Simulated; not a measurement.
# Simulated STM of Cr monolayer on Mg(0001), started antiferromagnetic, part 2 of 3

Aim: Tersoff-Hamann images and vacuum spectra of Cr monolayer on Mg(0001), started antiferromagnetic.

Plane-wave DFT, PBE, built-in PAW (the session's first sound run).

So far: The structure; Relaxing the slab.

**2. Relaxing the slab (continued)**

Site moment by atom:

| atom | site moment (μB) |
| --- | --- |
| Mg1 | 0.00 |
| Mg2 | 0.00 |
| Mg3 | 0.00 |
| Mg4 | 0.00 |
| Mg5 | 0.00 |
| Mg6 | 0.00 |
| Mg7 | 0.00 |
| Mg8 | 0.00 |
| Cr9 | 3.95 |
| Cr10 | -3.95 |

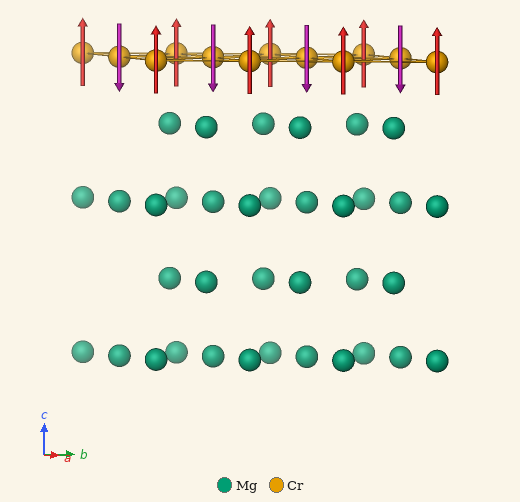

Site moment as arrows, the longest 3.95 μB. Up and down stand for the sign. Arrows give size and sign along the axis of quantisation, drawn up and down the page. The two directions have two colours. 1×3×1 cells are drawn. Some periodic images of atoms are drawn too.

The relaxation took 4 steps and lowered the energy by 0.14 eV; the largest force on the free atoms ends at 7.2e-4 eV/Å.

The work function of the upper face is 4.09 eV.

**3. Images and spectra**

This step: plane-wave DFT, PBE, built-in PAW; Tersoff-Hamann images.

In the Tersoff-Hamann model the current follows the density of the states between the Fermi level and the bias, at the tip's place. That density is a faint tail, so the mesh is dense, empty bands are added and converged tightly, and narrow windows give the spectrum.

input.yaml reads:

```yaml
crystal:
  lattice:
    - [6.42, 0.0, 0.0]
    - [1.605, 2.7799415461, 0.0]
    - [0.0, 0.0, 27.4038968511]
  atoms:
    - { symbol: Mg, position: [0.0, 0.0, 0.3101748648] }
    - { symbol: Mg, position: [0.5, 0.0, 0.3101748648] }
    - { symbol: Mg, position: [0.33333333, 0.66666667, 0.4052898046] }
    - { symbol: Mg, position: [0.83333333, 0.66666667, 0.4052898046] }
    - { symbol: Mg, position: [-0.00024797, 0.00024797, 0.5020047866] }
    - { symbol: Mg, position: [0.4997520832, 0.0002479168, 0.5020047686] }
    - { symbol: Mg, position: [0.3326767221, 0.6673232779, 0.597571804] }
    - { symbol: Mg, position: [0.8326769168, 0.6673230832, 0.5975718513] }
    - { symbol: Cr, position: [0.0048439948, -0.0048439948, 0.6813814406], spin: 3.0 }
    - { symbol: Cr, position: [0.5048442151, -0.0048442151, 0.6813813747], spin: -3.0 }
magnetization:
  spin_polarized: true
kpoints:
  mp_grid: { grid: [12, 24, 1] }
hamiltonian:
  xc: pbe
scf:
  occupations: { method: fermi_dirac, width: 0.05 }
  convergence: { dr2_threshold: 1.0e-09 }
  n_extra_bands: 22
efield:
  axis: 3
  dipole_correction: true
  ramp_position: 0.97
  ramp_width: 0.06
output:
  band_densities:
    - { e_range: [-0.2, 0] }
    - { e_range: [-0.7, 0] }
    - { e_range: [-1.5, 0] }
    - { e_range: [0, 0.2] }
    - { e_range: [0, 0.7] }
    - { e_range: [0, 1.5] }
    - { e_range: [-2.0, -1.8] }
    - { e_range: [-1.8, -1.6] }
    - { e_range: [-1.6, -1.4] }
    - { e_range: [-1.4, -1.2] }
    - { e_range: [-1.2, -1.0] }
    - { e_range: [-1.0, -0.8] }
    - { e_range: [-0.8, -0.6] }
    - { e_range: [-0.6, -0.4] }
    - { e_range: [-0.4, -0.2] }
    - { e_range: [0.2, 0.4] }
    - { e_range: [0.4, 0.6] }
    - { e_range: [0.6, 0.8] }
    - { e_range: [0.8, 1.0] }
    - { e_range: [1.0, 1.2] }
    - { e_range: [1.2, 1.4] }
    - { e_range: [1.4, 1.6] }
    - { e_range: [1.6, 1.8] }
    - { e_range: [1.8, 2.0] }
  band_residual_tolerance: 0.0001
  dos: { projected: true, e_range: [-5, 4] }
  write_potential: true
  write_density: true
  volumetric_format: npy
```

On the command line:

```
> dft run input.yaml --threads 4 --pin off --max-ram 6144MiB --backend cpu --events-out ev --progress --plain --runs-dir out
```

Numbers of over 12 decimals in the logs are rounded to 6 here.

The log of the run:

```text
[...]
Crystal: 10 atoms, lattice volume = 489.084 Å³
Basis set: ecut = 420 eV, 9587 PW (Γ)
Bands: 76, of which v1, the nominal top of the filled ones, is band 54 counted from 1 (53 counted from 0)
Symmetry: 2 space group operations
k-points: 85 of 288 (time reversal used)
[...]
Starting moments: Σ|m| = 6 μB on 2 of 10 sites
[...]
SCF iter   1: F=—  HF=-22142.228837 eV  |F-HF|=—  |Δ(HF+E_count)|=         —  Δρ=2.18e-2 (↑2.18e-2 ↓2.18e-2)  dr2=9.80e0  dr2_m=1.44e0  M=-0.000 μB ∫|m|=8.093 μB  β_m=0.30  ethr=3.10e-3  p=-0.000 e·Å  D=-1.36e-6 V/Å  ΔV_dip=0.00 eV  dr2_dipole=2.20e0  V_vac-E_F(+/−)=4.89/4.89 eV  ⟨swp⟩=11.2  Hψ=70820  notcnv=0  defer=733
[...]
SCF iter  12: F=-22141.595068 eV  HF=-22141.595068 eV  |F-HF|=2.26e-10  |Δ(HF+E_count)|=   3.03e-9  Δρ=1.83e-7 (↑1.07e-7 ↓1.83e-7)  dr2=4.82e-10  dr2_m=5.82e-11  M=-0.000 μB ∫|m|=9.115 μB  ethr=1.00e-12  p=-0.035 e·Å  D=-1.30e-2 V/Å  ΔV_dip=0.36 eV  dr2_dipole=1.91e-10  V_vac-E_F(+/−)=4.10/3.74 eV  ⟨swp⟩=20.3  Hψ=67515  notcnv=0
SCF 1 converged in 12 iterations: F = -22141.595068 eV  dr2 = 4.82e-10
[...]
solved again in the potential of the output density, not every published eigenvalue holds within its bar: in spin ↑, 538 eigenvalues moved, the lowest at band 9; the one that moved furthest (k=80, band 9), published at -67.757 eV, moved by 0.00021 eV, against a bar of 0.00014 eV; in spin ↓, 733 eigenvalues moved, the lowest at band 8; the one that moved furthest (k=80, band 8), published at -71.656 eV, moved by 0.000 [...]
[...]
SCF converged after 12 iterations
Magnetization: -0.0000 μB (54.0000 up, 54.0000 down)
Absolute magnetization: 9.1154 μB (∫|ρ↑−ρ↓|, with the PAW one-centre terms)
[...]
Per-site moments (μB) at R_I (Å): [(-0.00259351, 1.319268), (0.00259345, 1.319268), (0.00390231, 1.319268), (-0.00390231, 1.319268), (0.00383882, 1.322895), (-0.00383907, 1.322896), (0.00241369, 1.209488), (-0.00241396, 1.209486), (3.960912, 1.209488), (-3.960912, 1.209486)]
Free energy (F): -22141.595068 eV
[...]
Internal energy: -22141.549810 eV  (E = F + TS)
E sigma→0 (E₀):  -22141.572439 eV
Entropy (-TS):   -0.045257 eV (-4.526 meV/atom)
Fermi energy:    0.882170 eV
Dipole field:    D = -0.012996 V/Å  (p = -0.035125 e·Å, saw-weighted, corrected)
Work function:   Φ+ = 4.0962 eV   Φ− = 3.7401 eV
[...]
--- Band table (eV; the first three rows and the last of 170) ---
  k-point 0 ↑: bands = [... 50 lower, -0.1048, -0.0308, 0.1178, 0.1357, 0.4057, 0.7772, 1.0691, 1.9087, ... 18 higher]
  k-point 1 ↑: bands = [... 50 lower, -0.2344, 0.0762, 0.1047, 0.1398, 0.4856, 0.6858, 1.2587, 1.7115, ... 18 higher]
  k-point 2 ↑: bands = [... 50 lower, -0.0071, 0.0074, 0.0338, 0.2453, 0.5856, 0.8069, 1.4266, 1.7046, ... 18 higher]
  k-point 84 ↓: bands = [... 50 lower, 0.3751, 0.6011, 1.2022, 1.5764, 1.6264, 2.1884, 2.3384, 2.4247, ... 18 higher]
--- Band densities, each state counted as filled ---
  window                                       electrons  max residual (eV)  cut levels
  e_range: [-0.2, 0]                 0.631944 + 0.631944             4.0e-6           0
  e_range: [-0.7, 0]                 2.010417 + 2.010417             4.0e-6           0
  e_range: [-1.5, 0]                 6.427083 + 6.427083             4.0e-6           0
  e_range: [0, 0.2]                  0.447917 + 0.447917             8.0e-6           0
  e_range: [0, 0.7]                  1.770833 + 1.770833             2.4e-5           0
  e_range: [0, 1.5]                  4.260417 + 4.260417             2.5e-5           0
  e_range: [-2, -1.8]                0.635417 + 0.635417             2.1e-6           0
  e_range: [-1.8, -1.6]              0.899306 + 0.899306             2.0e-6           0
  e_range: [-1.6, -1.4]              0.902778 + 0.902778             1.6e-6           0
  e_range: [-1.4, -1.2]              1.527778 + 1.527778             1.7e-6           0
  e_range: [-1.2, -1]                1.055556 + 1.055556             3.5e-6           0
  e_range: [-1, -0.8]                0.968750 + 0.968750             3.5e-6           0
  e_range: [-0.8, -0.6]              0.798611 + 0.798611             3.5e-6           0
  e_range: [-0.6, -0.4]              0.434028 + 0.434028             3.5e-6           0
  e_range: [-0.4, -0.2]              0.569444 + 0.569444             3.5e-6           0
  e_range: [0.2, 0.4]                0.500000 + 0.500000             8.4e-6           0
  e_range: [0.4, 0.6]                0.638889 + 0.638889             2.4e-5           0
  e_range: [0.6, 0.8]                0.461806 + 0.461806             1.9e-5           0
  e_range: [0.8, 1]                  0.496528 + 0.496528             2.0e-5           0
  e_range: [1, 1.2]                  0.562500 + 0.562500             1.4e-5           0
  e_range: [1.2, 1.4]                0.729167 + 0.729167             2.0e-5           0
  e_range: [1.4, 1.6]                0.805556 + 0.805556             2.5e-5           0
  e_range: [1.6, 1.8]                0.763889 + 0.763889             3.2e-5           0
  e_range: [1.8, 2]                  1.017361 + 1.017361             2.9e-5           0
```

It took 3 min on 4 threads of Intel Xeon Platinum 8488C (Sapphire Rapids), shared host; peak memory 5.9 GiB; 12 min of CPU time.

Numbers from this step:

```
energy at zero smearing        : -22141.5724 eV
work function, upper face      : 4.096 eV
work function, lower face      : 3.740 eV
dipole along the normal        : -0.03513 e·Å
decay constant at -0.2 V       : 1.034 Å⁻¹
decay constant at -0.7 V       : 1.048 Å⁻¹
decay constant at -1.5 V       : 1.102 Å⁻¹
decay constant at +0.2 V       : 1.042 Å⁻¹
decay constant at +0.7 V       : 1.030 Å⁻¹
decay constant at +1.5 V       : 0.9204 Å⁻¹
step between the vacuum levels : 0.3561 eV
```

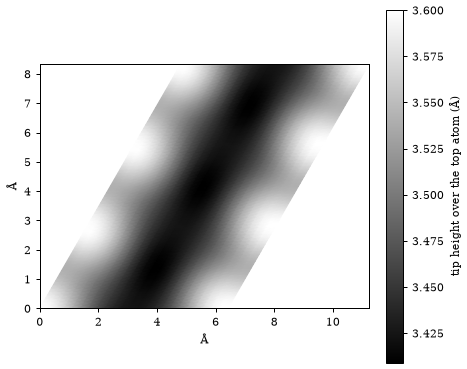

Tip height over the top atom over a1 and a2. Constant current at the density 6.317e-05 e/Å^3, sample bias +0.2 V, tip polarisation 0.4 along the up spin. The cell is repeated, with its origin at the lower left corner.

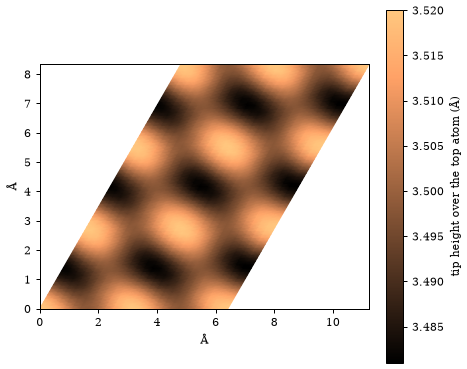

Tip height over the top atom over a1 and a2. Constant current at the density 9.148e-05 e/Å^3, sample bias -0.2 V. The cell is repeated, with its origin at the lower left corner.

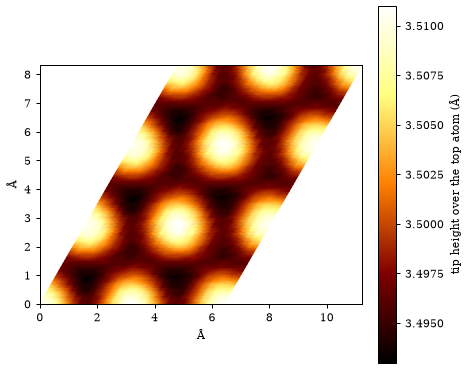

Tip height over the top atom over a1 and a2. Constant current at the density 3.101e-04 e/Å^3, sample bias -1.5 V. The cell is repeated, with its origin at the lower left corner.

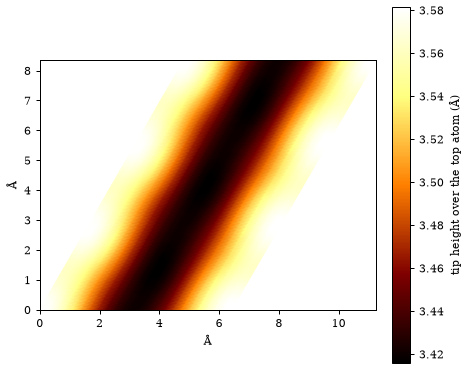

Tip height over the top atom over a1 and a2. Constant current at the density 3.101e-04 e/Å^3, sample bias -1.5 V, tip polarisation 0.4 along the up spin. The cell is repeated, with its origin at the lower left corner.

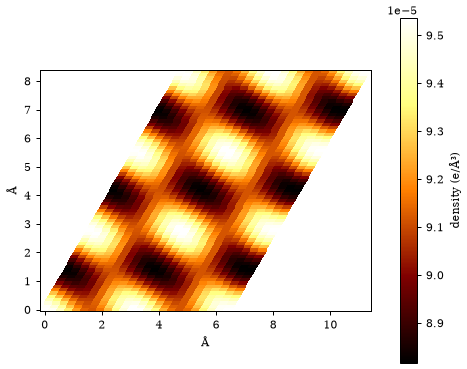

Density over a1 and a2. Constant height 3.5 Å over the top atom, sample bias -0.2 V. The cell is repeated, with its origin at the lower left corner.

Table of local density of states 4 A over the top atom by energy, zero at the Fermi level; values in e/(Å³ eV):

| energy (eV) | mean over the cell | over the first top atom | over the second top atom | over Cr (atom 9) |
| --- | --- | --- | --- | --- |
| -1.90 | 7.7e-6 | 7.5e-6 | 7.5e-6 | 7.5e-6 |
| -1.70 | 1.5e-5 | 1.4e-5 | 1.4e-5 | 1.4e-5 |
| -1.50 | 2.5e-5 | 2.3e-5 | 2.3e-5 | 2.3e-5 |
| -1.30 | 4.4e-5 | 4.3e-5 | 4.3e-5 | 4.3e-5 |
| -1.10 | 5.9e-5 | 6.0e-5 | 6.0e-5 | 6.0e-5 |
| -0.90 | 4.0e-5 | 4.0e-5 | 4.0e-5 | 4.0e-5 |
| -0.70 | 2.4e-5 | 2.3e-5 | 2.3e-5 | 2.3e-5 |
| -0.50 | 4.5e-5 | 4.7e-5 | 4.7e-5 | 4.7e-5 |
| -0.30 | 1.3e-4 | 1.3e-4 | 1.3e-4 | 1.3e-4 |
| -0.10 | 1.6e-4 | 1.7e-4 | 1.7e-4 | 1.7e-4 |
| 0.10 | 1.1e-4 | 1.2e-4 | 1.2e-4 | 1.2e-4 |
| 0.30 | 1.3e-4 | 1.4e-4 | 1.4e-4 | 1.4e-4 |
| 0.50 | 1.2e-4 | 1.2e-4 | 1.2e-4 | 1.2e-4 |
| 0.70 | 8.9e-5 | 9.0e-5 | 9.0e-5 | 9.0e-5 |
| 0.90 | 1.0e-4 | 1.0e-4 | 1.1e-4 | 1.0e-4 |
| 1.10 | 1.6e-4 | 1.6e-4 | 1.6e-4 | 1.6e-4 |
| 1.30 | 3.7e-4 | 3.7e-4 | 3.7e-4 | 3.7e-4 |
| 1.50 | 3.1e-4 | 3.1e-4 | 3.1e-4 | 3.1e-4 |
| 1.70 | 2.6e-4 | 2.5e-4 | 2.5e-4 | 2.5e-4 |
| 1.90 | 3.2e-4 | 3.1e-4 | 3.1e-4 | 3.1e-4 |

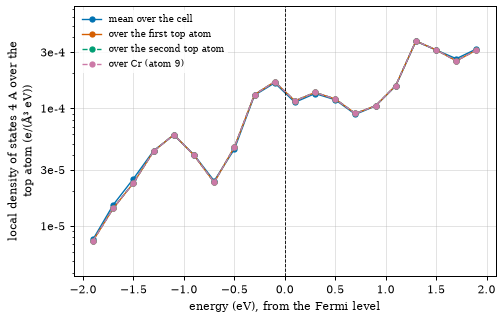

Local density of states 4 A over the top atom, plotted against energy.

Table of spin polarisation of the vacuum states at 4 A by energy, zero at the Fermi level:

| energy (eV) | mean over the cell | over the first top atom | over the second top atom | over Cr (atom 9) |
| --- | --- | --- | --- | --- |
| -1.90 | -2.0e-5 | -0.0235 | 0.0244 | -0.0235 |
| -1.70 | -1.1e-5 | -0.116 | 0.116 | -0.116 |
| -1.50 | -2.0e-5 | -0.0439 | 0.0408 | -0.0439 |
| -1.30 | -5.7e-5 | 0.261 | -0.254 | 0.261 |
| -1.10 | -8.7e-5 | 0.506 | -0.505 | 0.506 |
| -0.90 | -8.6e-5 | 0.470 | -0.466 | 0.470 |
| -0.70 | -5.7e-5 | 0.219 | -0.216 | 0.219 |
| -0.50 | -9.1e-5 | 0.446 | -0.444 | 0.446 |
| -0.30 | -7.4e-5 | 0.292 | -0.294 | 0.292 |
| -0.10 | -9.3e-5 | 0.431 | -0.429 | 0.431 |
| 0.10 | -8.7e-5 | 0.396 | -0.394 | 0.396 |
| 0.30 | -1.1e-4 | 0.543 | -0.540 | 0.543 |
| 0.50 | -9.2e-5 | 0.420 | -0.419 | 0.420 |
| 0.70 | -9.3e-5 | 0.435 | -0.434 | 0.435 |
| 0.90 | -7.9e-5 | 0.281 | -0.280 | 0.281 |
| 1.10 | -1.1e-4 | 0.430 | -0.430 | 0.430 |
| 1.30 | -9.0e-5 | 0.227 | -0.226 | 0.227 |
| 1.50 | -7.8e-5 | 0.185 | -0.182 | 0.185 |
| 1.70 | -4.7e-5 | -0.0178 | 0.0200 | -0.0178 |
| 1.90 | -3.3e-5 | -0.161 | 0.160 | -0.161 |

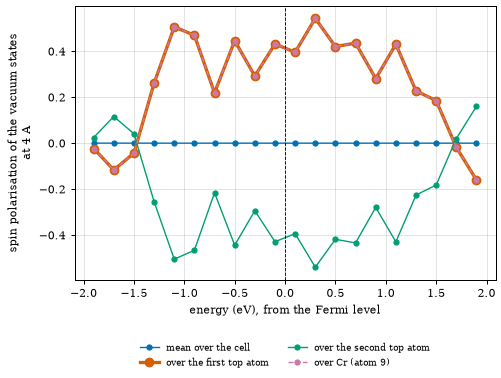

Spin polarisation of the vacuum states at 4 A, plotted against energy.

States from 0 to 0.2 eV. Planar mean of the window's density against height over the top atom:

| height over the top atom (Å) | planar mean of the window's density (e/Å³) |
| --- | --- |
| 1.50 | 0.00248 |
| 1.75 | 0.00171 |
| 2.00 | 0.00113 |
| 2.25 | 7.2e-4 |
| 2.50 | 4.5e-4 |
| 2.75 | 2.8e-4 |
| 3.00 | 1.7e-4 |
| 3.25 | 1.0e-4 |
| 3.50 | 6.3e-5 |
| 3.75 | 3.8e-5 |
| 4.00 | 2.2e-5 |
| 4.25 | 1.3e-5 |
| 4.50 | 7.8e-6 |
| 4.75 | 4.6e-6 |
| 5.00 | 2.7e-6 |
| 5.25 | 1.5e-6 |
| 5.50 | 9.0e-7 |
| 5.75 | 5.2e-7 |
| 6.00 | 3.0e-7 |
| 6.25 | 1.7e-7 |
| 6.50 | 9.8e-8 |
| 6.75 | 5.6e-8 |
| 7.00 | 3.2e-8 |

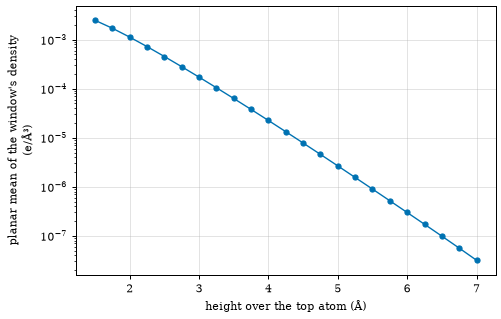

Planar mean of the window's density against height over the top atom.

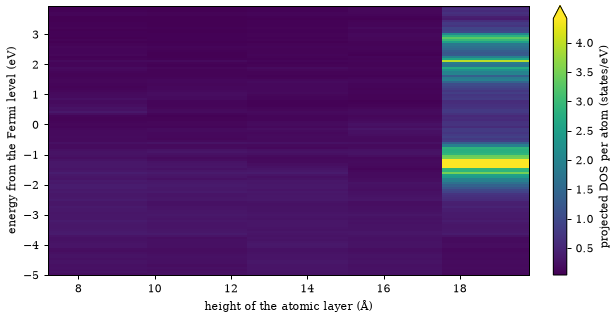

Projected DOS per atom over height of the atomic layer and energy from the Fermi level. Layers: Mg2 Mg2 Mg2 Mg2 Cr2 from below.

Site moment by atom:

| atom | site moment (μB) |
| --- | --- |
| Mg1 | 0.00 |
| Mg2 | 0.00 |
| Mg3 | 0.00 |
| Mg4 | 0.00 |
| Mg5 | 0.00 |
| Mg6 | 0.00 |
| Mg7 | 0.00 |
| Mg8 | 0.00 |
| Cr9 | 3.96 |
| Cr10 | -3.96 |

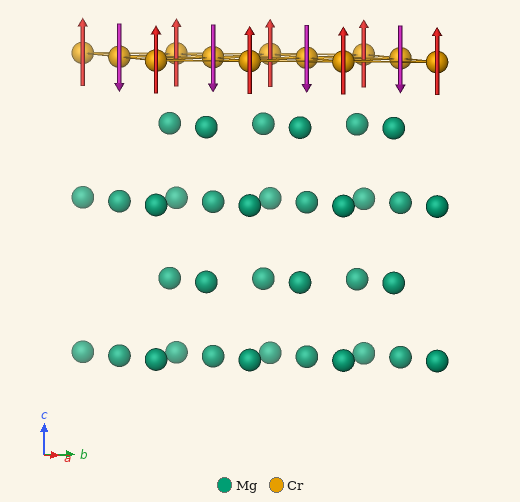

Site moment as arrows, the longest 3.96 μB. Up and down stand for the sign. Arrows give size and sign along the axis of quantisation, drawn up and down the page. The two directions have two colours. 1×3×1 cells are drawn. Some periodic images of atoms are drawn too.

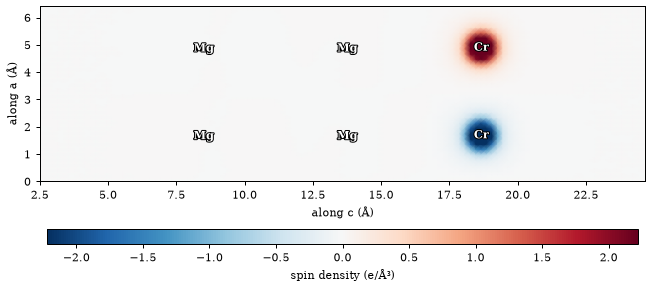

Spin density in the ca plane at fractional y = 0.000, with atoms of Mg and Cr within 0.2 Å of it. The map starts off the cell's origin, so that atoms lie inside it. The far vacuum is left out of the map.

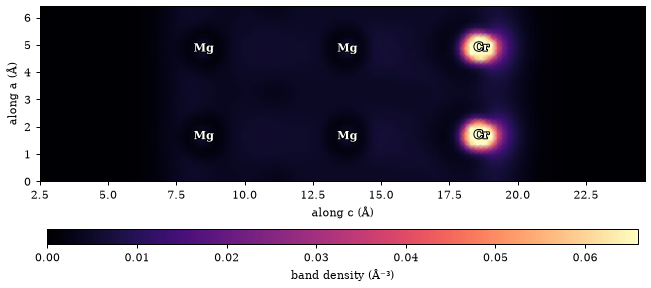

Band density in the ca plane at fractional y = 0.000, with atoms of Mg and Cr within 0.2 Å of it. The map starts off the cell's origin, so that atoms lie inside it. The far vacuum is left out of the map.

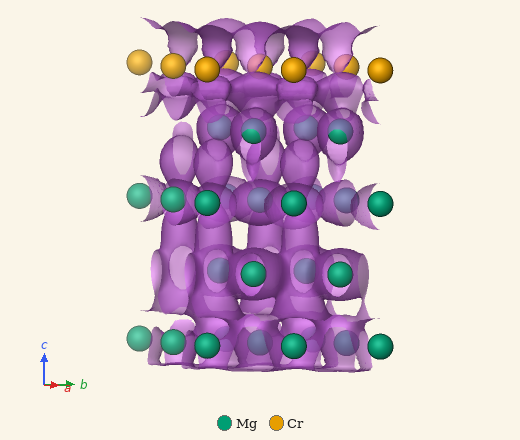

Surface of band density = 0.0042 Å⁻³, which holds about 70 % of the integral of its size. 1×2×1 cells are drawn.

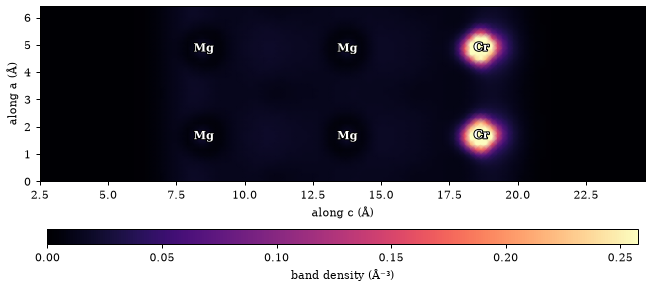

Band density in the ca plane at fractional y = 0.000, with atoms of Mg and Cr within 0.2 Å of it. The map starts off the cell's origin, so that atoms lie inside it. The far vacuum is left out of the map.

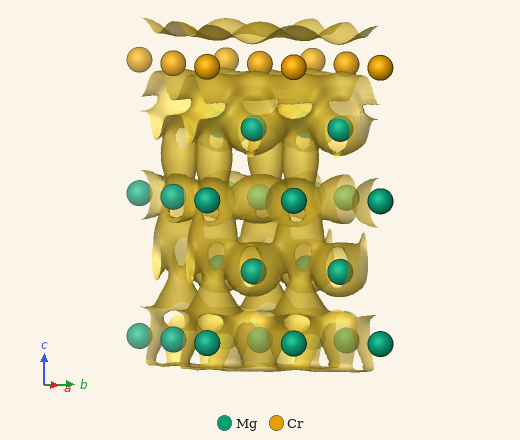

Surface of band density = 0.013 Å⁻³, which holds about 70 % of the integral of its size. 1×2×1 cells are drawn.

By hand: a state at energy E under a flat barrier decays with κ = 0.512 √(barrier in eV) Å⁻¹. For the window at +0.2 V the mean barrier is 4.10 − (+0.10) = 4.00 eV, so κ = 1.02 Å⁻¹ for states at the zone centre; the fit gives 1.04 Å⁻¹. The two agree.

Over the biases and setpoints the corrugation runs from 0.018 to 0.044 Å.

(Part 2 of 3 ends here.)

[Logs are printed without paths, hosts, clocks, repeated set-up lines and the standing remarks that a program may print on its own settings, such as how far it seeks lower states.]

[Hosts, paths, dates, database ids (printed as entryN), source tags and the programs' standing remarks are cut or masked in the printed files.]
